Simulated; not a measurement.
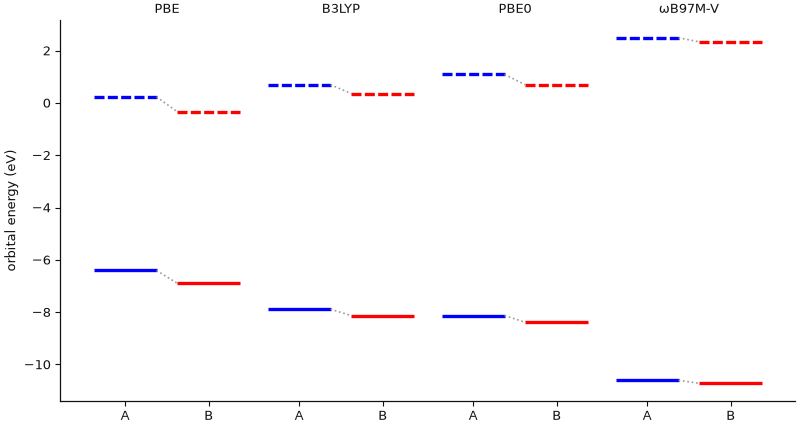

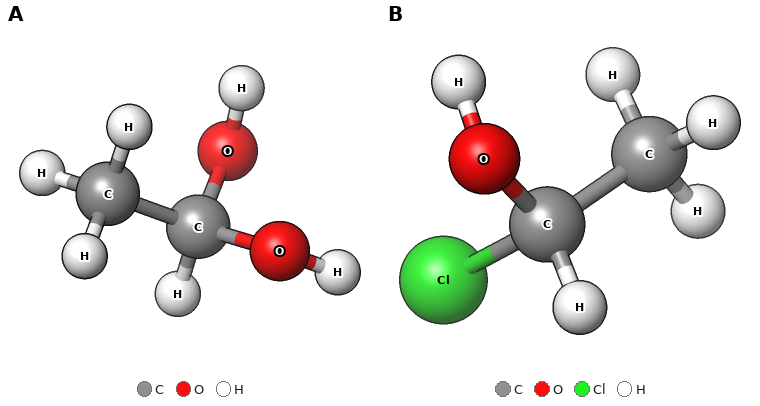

One change: A, C₂H₆O₂ (SMILES CC(O)O), becomes B, C₂H₅ClO (SMILES C[C@@H](O)Cl). OH on C is replaced by Cl. HOMO (solid) and LUMO (dashed) computed in def2-TZVPP at PBE0-D4/def2-TZVP geometries, both minima by their frequencies, gas phase. Empty levels above zero depend strongly on the basis.

What does the change do to HOMO and LUMO?

Answer. PBE: the HOMO falls by 0.50 eV, the LUMO falls by 0.58 eV, and the separation goes from 6.64 to 6.56 eV. B3LYP: the HOMO falls by 0.25 eV, the LUMO falls by 0.34 eV, and the separation goes from 8.58 to 8.49 eV. PBE0: the HOMO falls by 0.26 eV, the LUMO falls by 0.40 eV, and the separation goes from 9.22 to 9.08 eV. ωB97M-V: the HOMO falls by 0.12 eV, the LUMO falls by 0.16 eV, and the separation goes from 13.10 to 13.05 eV.

Do the functionals agree on the effect?

Answer. They agree on the direction for both levels; the HOMO shift lies between −0.50 and −0.12 eV and the LUMO shift between −0.58 and −0.16 eV, while the separations themselves differ by up to 6.5 eV between functionals.
